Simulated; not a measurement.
## ZnH4SO2: molecular dynamics (part 1 of 4)

The run: molecular dynamics of ZnH4SO2. Method and program: RKS BLYP-D4/def2-mTZVP.

It belongs to a series of runs on one base structure; here: dynamics from the highest image of the converged band. Figures and captions count atoms from 1; the log counts them from 0 in places.

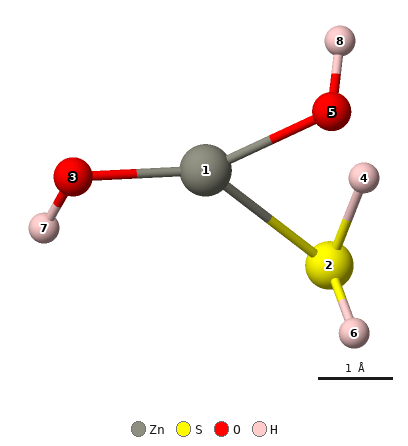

The structure as given in the input (ball-and-stick view, seen at a tilt; atoms are numbered from 1 in the order of the input). Sticks mark near contacts.

## Results in brief

| quantity | value |
| --- | --- |
| outcome | finished |
| mean temperature over the second half | 293 K |
| trajectory | 200 steps, 100 fs |
| ensemble | nve |
| temperature in the input | 300.0 K |
| time step | 0.5 fs |
| potential energy (last step) | −63418.8772 eV |
| mean-field energy (last step) | −63418.5985 eV |
| largest force (length of the vector) (last step) | 1.346 eV/Å |
| hardware | 2 threads of Arm Neoverse V1, 24 GiB of memory available, shared host |
| wall time | 7.3 min (CPU time 14 min) |
| peak memory | 0.18 GiB |

So short a trajectory is not equilibrated.

## Input file
```yaml
crystal:
  periodic: [false, false, false]
  atoms:
    - { symbol: Zn, position_ang: [-0.519758, -0.065795, -0.543239] }
    - { symbol: S, position_ang: [1.695493, 0.668345, 0.556004] }
    - { symbol: O, position_ang: [-1.136151, -0.151278, -2.253753] }
    - { symbol: H, position_ang: [0.501794, 0.225114, 1.424013] }
    - { symbol: O, position_ang: [-0.804655, -0.37622, 1.344901] }
    - { symbol: H, position_ang: [2.259247, -0.57474, 0.567451] }
    - { symbol: H, position_ang: [-0.45616, 0.174256, -2.875683] }
    - { symbol: H, position_ang: [-1.539711, 0.100216, 1.780407] }
basis:
  gaussian: { orbitals: def2-mTZVP }
hamiltonian:
  xc: blyp
  dispersion: d4
md:
  timestep: 0.5
  n_steps: 200
  ensemble: nve
  temperature: 300.0
  initial_velocities: maxwell_boltzmann
  seed: 4715
```

Launched with:
```bash
dft run input.yaml --threads 2 --pin off --max-ram 3072MiB --backend cpu --events-out ev --progress --plain --runs-dir out
```

## Log
```
Engine: dft, aarch64-unknown-linux-gnu
Functional definition: BLYP
  parameter beta = 0.0042
  parameter a = 0.04918
  parameter b = 0.132
  parameter c = 0.2533
  parameter d = 0.349
  exchange = b88_x(beta = beta)
  correlation = lyp_c(a = a, b = b, c = c, d = d)
1084 factors; their error is unknown
mean field evaluation 1: about -63399.7855 eV, gradient 1.1e2 eV
mean field evaluation 2: about -63179.3789 eV, gradient 3.0e2 eV
mean field evaluation 4: about -63415.3311 eV, gradient 4.6e1 eV
mean field evaluation 8: about -63418.5388 eV, gradient 1.3e0 eV
mean field evaluation 16: about -63418.5215 eV, gradient 4.7e-4 eV
mean field -63418.52149111 eV, -2330.5876781806 hartree, gradient 3.9e-5 eV, S^2 0.000000; 0 other end points of the search recorded, 0 dependent functions left out
the calculation of the forces begins
reference -63418.52182357 eV, -2330.5876903983 hartree; 33, 33 occupied and 82, 82 virtual orbitals, 1084 factors
md step     0: t =     0.00 fs  T =   300.0 K  F+E_penalty+E_count = -63418.82944805 eV  E_kin = 0.232668 eV  conserved = -63418.59678005 eV  (31 SCF iters)
these checks for a lower state are left out or cut short: starts, cluster_reference, orbital_swaps, neighbouring_geometries, increment
1084 factors; their error is unknown
mean field -63418.51304128 eV, -2330.5873676549 hartree, gradient 1.0e-5 eV, S^2 0.000000; 0 other end points of the search recorded, 0 dependent functions left out
the calculation of the forces begins
reference -63418.51337356 eV, -2330.5873798659 hartree; 33, 33 occupied and 82, 82 virtual orbitals, 1084 factors
md step     1: t =     0.50 fs  T =   289.5 K  F+E_penalty+E_count = -63418.82118184 eV  E_kin = 0.224500 eV  conserved = -63418.59668174 eV  (33 SCF iters, 3 dispersion substeps)
[... from here on the SCF iterations and repeated set-up lines of each step are left out, up to the last step ...]
md step     2: t =     1.00 fs  T =   261.3 K  F+E_penalty+E_count = -63418.79892078 eV  E_kin = 0.202683 eV  conserved = -63418.59623818 eV  (33 SCF iters, 3 dispersion substeps)
md step     3: t =     1.50 fs  T =   224.7 K  F+E_penalty+E_count = -63418.76986917 eV  E_kin = 0.174260 eV  conserved = -63418.59560958 eV  (32 SCF iters, 3 dispersion substeps)
md step     4: t =     2.00 fs  T =   192.0 K  F+E_penalty+E_count = -63418.74394746 eV  E_kin = 0.148874 eV  conserved = -63418.59507314 eV  (33 SCF iters, 3 dispersion substeps)
md step     5: t =     2.50 fs  T =   173.6 K  F+E_penalty+E_count = -63418.72954333 eV  E_kin = 0.134672 eV  conserved = -63418.59487150 eV  (33 SCF iters, 3 dispersion substeps)
md step     6: t =     3.00 fs  T =   173.8 K  F+E_penalty+E_count = -63418.72984687 eV  E_kin = 0.134782 eV  conserved = -63418.59506508 eV  (34 SCF iters, 3 dispersion substeps)
md step     7: t =     3.50 fs  T =   188.8 K  F+E_penalty+E_count = -63418.74191816 eV  E_kin = 0.146402 eV  conserved = -63418.59551618 eV  (33 SCF iters, 3 dispersion substeps)
md step     8: t =     4.00 fs  T =   209.8 K  F+E_penalty+E_count = -63418.75874093 eV  E_kin = 0.162741 eV  conserved = -63418.59599948 eV  (32 SCF iters, 3 dispersion substeps)
md step     9: t =     4.50 fs  T =   227.4 K  F+E_penalty+E_count = -63418.77266913 eV  E_kin = 0.176343 eV  conserved = -63418.59632639 eV  (32 SCF iters, 3 dispersion substeps)
md step    10: t =     5.00 fs  T =   234.6 K  F+E_penalty+E_count = -63418.77838676 eV  E_kin = 0.181979 eV  conserved = -63418.59640742 eV  (33 SCF iters, 3 dispersion substeps)
md step    11: t =     5.50 fs  T =   229.7 K  F+E_penalty+E_count = -63418.77436619 eV  E_kin = 0.178110 eV  conserved = -63418.59625593 eV  (32 SCF iters, 3 dispersion substeps)
md step    12: t =     6.00 fs  T =   215.0 K  F+E_penalty+E_count = -63418.76270485 eV  E_kin = 0.166740 eV  conserved = -63418.59596485 eV  (32 SCF iters, 3 dispersion substeps)
md step    13: t =     6.50 fs  T =   196.0 K  F+E_penalty+E_count = -63418.74770144 eV  E_kin = 0.152035 eV  conserved = -63418.59566595 eV  (32 SCF iters, 3 dispersion substeps)
md step    14: t =     7.00 fs  T =   178.4 K  F+E_penalty+E_count = -63418.73380953 eV  E_kin = 0.138329 eV  conserved = -63418.59548015 eV  (32 SCF iters, 3 dispersion substeps)
md step    15: t =     7.50 fs  T =   165.4 K  F+E_penalty+E_count = -63418.72377610 eV  E_kin = 0.128309 eV  conserved = -63418.59546697 eV  (31 SCF iters, 3 dispersion substeps)
md step    16: t =     8.00 fs  T =   157.5 K  F+E_penalty+E_count = -63418.71773668 eV  E_kin = 0.122137 eV  conserved = -63418.59559989 eV  (32 SCF iters, 3 dispersion substeps)
md step    17: t =     8.50 fs  T =   152.0 K  F+E_penalty+E_count = -63418.71363452 eV  E_kin = 0.117854 eV  conserved = -63418.59578074 eV  (32 SCF iters, 3 dispersion substeps)
md step    18: t =     9.00 fs  T =   145.5 K  F+E_penalty+E_count = -63418.70874028 eV  E_kin = 0.112856 eV  conserved = -63418.59588443 eV  (30 SCF iters, 3 dispersion substeps)
md step    19: t =     9.50 fs  T =   136.4 K  F+E_penalty+E_count = -63418.70158518 eV  E_kin = 0.105771 eV  conserved = -63418.59581458 eV  (31 SCF iters, 3 dispersion substeps)
md step    20: t =    10.00 fs  T =   126.2 K  F+E_penalty+E_count = -63418.69340880 eV  E_kin = 0.097847 eV  conserved = -63418.59556180 eV  (33 SCF iters, 3 dispersion substeps)
md step    21: t =    10.50 fs  T =   119.9 K  F+E_penalty+E_count = -63418.68821491 eV  E_kin = 0.092973 eV  conserved = -63418.59524187 eV  (33 SCF iters, 3 dispersion substeps)
md step    22: t =    11.00 fs  T =   123.6 K  F+E_penalty+E_count = -63418.69093156 eV  E_kin = 0.095872 eV  conserved = -63418.59506003 eV  (32 SCF iters, 3 dispersion substeps)
md step    23: t =    11.50 fs  T =   140.7 K  F+E_penalty+E_count = -63418.70429354 eV  E_kin = 0.109109 eV  conserved = -63418.59518465 eV  (33 SCF iters, 3 dispersion substeps)
md step    24: t =    12.00 fs  T =   168.6 K  F+E_penalty+E_count = -63418.72635253 eV  E_kin = 0.130739 eV  conserved = -63418.59561363 eV  (32 SCF iters, 3 dispersion substeps)
md step    25: t =    12.50 fs  T =   199.1 K  F+E_penalty+E_count = -63418.75054142 eV  E_kin = 0.154378 eV  conserved = -63418.59616342 eV  (33 SCF iters, 3 dispersion substeps)
md step    26: t =    13.00 fs  T =   221.6 K  F+E_penalty+E_count = -63418.76845027 eV  E_kin = 0.171861 eV  conserved = -63418.59658906 eV  (33 SCF iters, 3 dispersion substeps)
md step    27: t =    13.50 fs  T =   228.0 K  F+E_penalty+E_count = -63418.77357135 eV  E_kin = 0.176853 eV  conserved = -63418.59671796 eV  (33 SCF iters, 3 dispersion substeps)
md step    28: t =    14.00 fs  T =   216.0 K  F+E_penalty+E_count = -63418.76401153 eV  E_kin = 0.167507 eV  conserved = -63418.59650405 eV  (32 SCF iters, 3 dispersion substeps)
md step    29: t =    14.50 fs  T =   189.8 K  F+E_penalty+E_count = -63418.74325065 eV  E_kin = 0.147232 eV  conserved = -63418.59601898 eV  (34 SCF iters, 3 dispersion substeps)
md step    30: t =    15.00 fs  T =   159.3 K  F+E_penalty+E_count = -63418.71900427 eV  E_kin = 0.123579 eV  conserved = -63418.59542516 eV  (35 SCF iters, 3 dispersion substeps)
md step    31: t =    15.50 fs  T =   136.3 K  F+E_penalty+E_count = -63418.70063466 eV  E_kin = 0.105700 eV  conserved = -63418.59493475 eV  (34 SCF iters, 3 dispersion substeps)
md step    32: t =    16.00 fs  T =   130.3 K  F+E_penalty+E_count = -63418.69581934 eV  E_kin = 0.101080 eV  conserved = -63418.59473888 eV  (34 SCF iters, 3 dispersion substeps)
md step    33: t =    16.50 fs  T =   145.3 K  F+E_penalty+E_count = -63418.70760359 eV  E_kin = 0.112681 eV  conserved = -63418.59492255 eV  (32 SCF iters, 3 dispersion substeps)
md step    34: t =    17.00 fs  T =   177.5 K  F+E_penalty+E_count = -63418.73311694 eV  E_kin = 0.137700 eV  conserved = -63418.59541723 eV  (32 SCF iters, 3 dispersion substeps)
md step    35: t =    17.50 fs  T =   217.4 K  F+E_penalty+E_count = -63418.76464436 eV  E_kin = 0.168616 eV  conserved = -63418.59602835 eV  (33 SCF iters, 3 dispersion substeps)
md step    36: t =    18.00 fs  T =   252.9 K  F+E_penalty+E_count = -63418.79263367 eV  E_kin = 0.196114 eV  conserved = -63418.59651965 eV  (31 SCF iters, 3 dispersion substeps)
md step    37: t =    18.50 fs  T =   274.2 K  F+E_penalty+E_count = -63418.80936179 eV  E_kin = 0.212655 eV  conserved = -63418.59670639 eV  (32 SCF iters, 3 dispersion substeps)
md step    38: t =    19.00 fs  T =   277.6 K  F+E_penalty+E_count = -63418.81180558 eV  E_kin = 0.215279 eV  conserved = -63418.59652686 eV  (32 SCF iters, 3 dispersion substeps)
md step    39: t =    19.50 fs  T =   266.3 K  F+E_penalty+E_count = -63418.80257680 eV  E_kin = 0.206496 eV  conserved = -63418.59608042 eV  (32 SCF iters, 3 dispersion substeps)
md step    40: t =    20.00 fs  T =   248.6 K  F+E_penalty+E_count = -63418.78836987 eV  E_kin = 0.192772 eV  conserved = -63418.59559790 eV  (33 SCF iters, 3 dispersion substeps)
md step    41: t =    20.50 fs  T =   233.5 K  F+E_penalty+E_count = -63418.77644023 eV  E_kin = 0.181118 eV  conserved = -63418.59532236 eV  (33 SCF iters, 3 dispersion substeps)
md step    42: t =    21.00 fs  T =   226.4 K  F+E_penalty+E_count = -63418.77096361 eV  E_kin = 0.175612 eV  conserved = -63418.59535175 eV  (32 SCF iters, 3 dispersion substeps)
md step    43: t =    21.50 fs  T =   226.9 K  F+E_penalty+E_count = -63418.77154265 eV  E_kin = 0.175956 eV  conserved = -63418.59558689 eV  (34 SCF iters, 3 dispersion substeps)
md step    44: t =    22.00 fs  T =   230.5 K  F+E_penalty+E_count = -63418.77463035 eV  E_kin = 0.178800 eV  conserved = -63418.59583003 eV  (32 SCF iters, 3 dispersion substeps)
md step    45: t =    22.50 fs  T =   232.8 K  F+E_penalty+E_count = -63418.77647497 eV  E_kin = 0.180545 eV  conserved = -63418.59592966 eV  (32 SCF iters, 3 dispersion substeps)
md step    46: t =    23.00 fs  T =   231.6 K  F+E_penalty+E_count = -63418.77546565 eV  E_kin = 0.179617 eV  conserved = -63418.59584910 eV  (34 SCF iters, 3 dispersion substeps)
md step    47: t =    23.50 fs  T =   228.4 K  F+E_penalty+E_count = -63418.77277548 eV  E_kin = 0.177127 eV  conserved = -63418.59564867 eV  (34 SCF iters, 3 dispersion substeps)
md step    48: t =    24.00 fs  T =   227.0 K  F+E_penalty+E_count = -63418.77148047 eV  E_kin = 0.176044 eV  conserved = -63418.59543680 eV  (33 SCF iters, 3 dispersion substeps)
md step    49: t =    24.50 fs  T =   231.5 K  F+E_penalty+E_count = -63418.77487391 eV  E_kin = 0.179547 eV  conserved = -63418.59532700 eV  (33 SCF iters, 3 dispersion substeps)
md step    50: t =    25.00 fs  T =   244.1 K  F+E_penalty+E_count = -63418.78468350 eV  E_kin = 0.189284 eV  conserved = -63418.59539939 eV  (32 SCF iters, 3 dispersion substeps)
md step    51: t =    25.50 fs  T =   263.2 K  F+E_penalty+E_count = -63418.79982338 eV  E_kin = 0.204157 eV  conserved = -63418.59566646 eV  (31 SCF iters, 3 dispersion substeps)
md step    52: t =    26.00 fs  T =   283.9 K  F+E_penalty+E_count = -63418.81621928 eV  E_kin = 0.220164 eV  conserved = -63418.59605558 eV  (32 SCF iters, 3 dispersion substeps)
md step    53: t =    26.50 fs  T =   298.5 K  F+E_penalty+E_count = -63418.82795475 eV  E_kin = 0.231529 eV  conserved = -63418.59642526 eV  (32 SCF iters, 3 dispersion substeps)
md step    54: t =    27.00 fs  T =   300.3 K  F+E_penalty+E_count = -63418.82948445 eV  E_kin = 0.232875 eV  conserved = -63418.59660985 eV  (33 SCF iters, 3 dispersion substeps)
md step    55: t =    27.50 fs  T =   285.9 K  F+E_penalty+E_count = -63418.81819706 eV  E_kin = 0.221714 eV  conserved = -63418.59648266 eV  (32 SCF iters, 3 dispersion substeps)
md step    56: t =    28.00 fs  T =   258.3 K  F+E_penalty+E_count = -63418.79632110 eV  E_kin = 0.200295 eV  conserved = -63418.59602620 eV  (31 SCF iters, 3 dispersion substeps)
md step    57: t =    28.50 fs  T =   226.6 K  F+E_penalty+E_count = -63418.77109151 eV  E_kin = 0.175707 eV  conserved = -63418.59538462 eV  (31 SCF iters, 3 dispersion substeps)
md step    58: t =    29.00 fs  T =   203.2 K  F+E_penalty+E_count = -63418.75244805 eV  E_kin = 0.157607 eV  conserved = -63418.59484061 eV  (32 SCF iters, 3 dispersion substeps)
md step    59: t =    29.50 fs  T =   198.6 K  F+E_penalty+E_count = -63418.74870709 eV  E_kin = 0.154028 eV  conserved = -63418.59467924 eV  (32 SCF iters, 3 dispersion substeps)
md step    60: t =    30.00 fs  T =   215.7 K  F+E_penalty+E_count = -63418.76230532 eV  E_kin = 0.167307 eV  conserved = -63418.59499816 eV  (32 SCF iters, 3 dispersion substeps)
md step    61: t =    30.50 fs  T =   248.5 K  F+E_penalty+E_count = -63418.78835949 eV  E_kin = 0.192727 eV  conserved = -63418.59563208 eV  (31 SCF iters, 3 dispersion substeps)
md step    62: t =    31.00 fs  T =   284.8 K  F+E_penalty+E_count = -63418.81711849 eV  E_kin = 0.220849 eV  conserved = -63418.59626989 eV  (31 SCF iters, 3 dispersion substeps)
md step    63: t =    31.50 fs  T =   312.0 K  F+E_penalty+E_count = -63418.83863294 eV  E_kin = 0.241982 eV  conserved = -63418.59665112 eV  (31 SCF iters, 3 dispersion substeps)
md step    64: t =    32.00 fs  T =   322.5 K  F+E_penalty+E_count = -63418.84677774 eV  E_kin = 0.250100 eV  conserved = -63418.59667787 eV  (31 SCF iters, 3 dispersion substeps)
md step    65: t =    32.50 fs  T =   315.2 K  F+E_penalty+E_count = -63418.84088677 eV  E_kin = 0.244483 eV  conserved = -63418.59640369 eV  (31 SCF iters, 3 dispersion substeps)
md step    66: t =    33.00 fs  T =   295.4 K  F+E_penalty+E_count = -63418.82503740 eV  E_kin = 0.229071 eV  conserved = -63418.59596688 eV  (31 SCF iters, 3 dispersion substeps)
md step    67: t =    33.50 fs  T =   271.3 K  F+E_penalty+E_count = -63418.80593567 eV  E_kin = 0.210407 eV  conserved = -63418.59552830 eV  (32 SCF iters, 3 dispersion substeps)
md step    68: t =    34.00 fs  T =   251.6 K  F+E_penalty+E_count = -63418.79038264 eV  E_kin = 0.195157 eV  conserved = -63418.59522583 eV  (30 SCF iters, 3 dispersion substeps)
md step    69: t =    34.50 fs  T =   242.3 K  F+E_penalty+E_count = -63418.78308774 eV  E_kin = 0.187950 eV  conserved = -63418.59513742 eV  (31 SCF iters, 3 dispersion substeps)
md step    70: t =    35.00 fs  T =   245.2 K  F+E_penalty+E_count = -63418.78542258 eV  E_kin = 0.190162 eV  conserved = -63418.59526091 eV  (30 SCF iters, 3 dispersion substeps)
md step    71: t =    35.50 fs  T =   257.8 K  F+E_penalty+E_count = -63418.79543942 eV  E_kin = 0.199920 eV  conserved = -63418.59551981 eV  (30 SCF iters, 3 dispersion substeps)
md step    72: t =    36.00 fs  T =   275.0 K  F+E_penalty+E_count = -63418.80906348 eV  E_kin = 0.213269 eV  conserved = -63418.59579402 eV  (31 SCF iters, 3 dispersion substeps)
md step    73: t =    36.50 fs  T =   291.4 K  F+E_penalty+E_count = -63418.82197959 eV  E_kin = 0.226018 eV  conserved = -63418.59596196 eV  (32 SCF iters, 3 dispersion substeps)
md step    74: t =    37.00 fs  T =   303.8 K  F+E_penalty+E_count = -63418.83153025 eV  E_kin = 0.235582 eV  conserved = -63418.59594850 eV  (32 SCF iters, 3 dispersion substeps)
md step    75: t =    37.50 fs  T =   312.1 K  F+E_penalty+E_count = -63418.83785586 eV  E_kin = 0.242083 eV  conserved = -63418.59577306 eV  (30 SCF iters, 3 dispersion substeps)
md step    76: t =    38.00 fs  T =   319.7 K  F+E_penalty+E_count = -63418.84355277 eV  E_kin = 0.247984 eV  conserved = -63418.59556841 eV  (31 SCF iters, 3 dispersion substeps)
md step    77: t =    38.50 fs  T =   330.2 K  F+E_penalty+E_count = -63418.85164492 eV  E_kin = 0.256125 eV  conserved = -63418.59551942 eV  (31 SCF iters, 3 dispersion substeps)
md step    78: t =    39.00 fs  T =   344.4 K  F+E_penalty+E_count = -63418.86285350 eV  E_kin = 0.267127 eV  conserved = -63418.59572658 eV  (32 SCF iters, 3 dispersion substeps)
md step    79: t =    39.50 fs  T =   358.5 K  F+E_penalty+E_count = -63418.87415296 eV  E_kin = 0.278047 eV  conserved = -63418.59610619 eV  (32 SCF iters, 3 dispersion substeps)
md step    80: t =    40.00 fs  T =   365.6 K  F+E_penalty+E_count = -63418.88001670 eV  E_kin = 0.283580 eV  conserved = -63418.59643718 eV  (31 SCF iters, 3 dispersion substeps)
md step    81: t =    40.50 fs  T =   360.0 K  F+E_penalty+E_count = -63418.87568428 eV  E_kin = 0.279171 eV  conserved = -63418.59651340 eV  (32 SCF iters, 3 dispersion substeps)
md step    82: t =    41.00 fs  T =   340.4 K  F+E_penalty+E_count = -63418.86023998 eV  E_kin = 0.263971 eV  conserved = -63418.59626883 eV  (31 SCF iters, 3 dispersion substeps)
md step    83: t =    41.50 fs  T =   311.8 K  F+E_penalty+E_count = -63418.83762827 eV  E_kin = 0.241829 eV  conserved = -63418.59579907 eV  (30 SCF iters, 3 dispersion substeps)
md step    84: t =    42.00 fs  T =   283.6 K  F+E_penalty+E_count = -63418.81522343 eV  E_kin = 0.219924 eV  conserved = -63418.59529944 eV  (30 SCF iters, 3 dispersion substeps)
md step    85: t =    42.50 fs  T =   265.4 K  F+E_penalty+E_count = -63418.80084442 eV  E_kin = 0.205872 eV  conserved = -63418.59497234 eV  (30 SCF iters, 3 dispersion substeps)
md step    86: t =    43.00 fs  T =   263.9 K  F+E_penalty+E_count = -63418.79962771 eV  E_kin = 0.204684 eV  conserved = -63418.59494375 eV  (30 SCF iters, 3 dispersion substeps)
md step    87: t =    43.50 fs  T =   279.6 K  F+E_penalty+E_count = -63418.81204915 eV  E_kin = 0.216830 eV  conserved = -63418.59521869 eV  (31 SCF iters, 3 dispersion substeps)
md step    88: t =    44.00 fs  T =   307.0 K  F+E_penalty+E_count = -63418.83379475 eV  E_kin = 0.238103 eV  conserved = -63418.59569159 eV  (31 SCF iters, 3 dispersion substeps)
md step    89: t =    44.50 fs  T =   336.7 K  F+E_penalty+E_count = -63418.85736186 eV  E_kin = 0.261164 eV  conserved = -63418.59619795 eV  (31 SCF iters, 3 dispersion substeps)
md step    90: t =    45.00 fs  T =   358.5 K  F+E_penalty+E_count = -63418.87462601 eV  E_kin = 0.278051 eV  conserved = -63418.59657528 eV  (31 SCF iters, 3 dispersion substeps)
md step    91: t =    45.50 fs  T =   364.6 K  F+E_penalty+E_count = -63418.87943897 eV  E_kin = 0.282735 eV  conserved = -63418.59670423 eV  (31 SCF iters, 3 dispersion substeps)
md step    92: t =    46.00 fs  T =   352.1 K  F+E_penalty+E_count = -63418.86957053 eV  E_kin = 0.273039 eV  conserved = -63418.59653150 eV  (31 SCF iters, 3 dispersion substeps)
md step    93: t =    46.50 fs  T =   324.2 K  F+E_penalty+E_count = -63418.84756672 eV  E_kin = 0.251474 eV  conserved = -63418.59609275 eV  (32 SCF iters, 3 dispersion substeps)
md step    94: t =    47.00 fs  T =   289.6 K  F+E_penalty+E_count = -63418.82014237 eV  E_kin = 0.224609 eV  conserved = -63418.59553386 eV  (33 SCF iters, 3 dispersion substeps)
md step    95: t =    47.50 fs  T =   258.9 K  F+E_penalty+E_count = -63418.79586717 eV  E_kin = 0.200787 eV  conserved = -63418.59507991 eV  (31 SCF iters, 3 dispersion substeps)
md step    96: t =    48.00 fs  T =   240.8 K  F+E_penalty+E_count = -63418.78170221 eV  E_kin = 0.186778 eV  conserved = -63418.59492434 eV  (30 SCF iters, 3 dispersion substeps)
```
